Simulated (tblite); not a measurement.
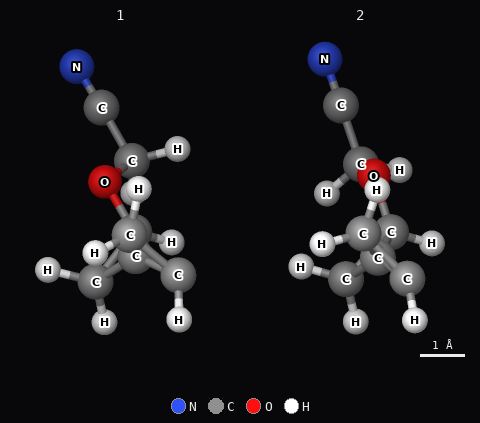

Two geometries of C₇H₈NO (multiplicity 2), drawn at one scale. One is the start of a relaxation, the other its converged end. The picture is a ball-and-stick view, seen from a free direction.

Theory: GFN2-xTB geometry optimisation, gas phase (tblite 0.8.0). 

Q: Which geometry has the lower energy?

A: Structure 2 is the relaxed one. The energy falls by 0.821 eV in 143 geometry steps. The largest move after the best rigid fit is that of an H atom, 1.14 Å. By element the largest moves are H 1.14 Å, O 0.70 Å, N 0.48 Å, C 0.39 Å. Some distances before and after: C–C 1.432 → 1.497 Å, C–H 1.138 → 1.081 Å, C–C 1.524 → 1.476 Å, C–H 1.118 → 1.080 Å. Among the angles between lasting bonds that change: C–C–H 120.3° → 134.5°, C–C–H 121.1° → 134.9°, O–C–C 125.1° → 117.5°. Groups turn about C–O by about 60°.

Cost: the GFN2-xTB geometry optimisation behind this (17 atoms in its input) took 0.92 s of wall time on one thread of Arm Neoverse V1, with a peak memory of 0.18 GiB. The host was shared with other jobs, which can slow a run.
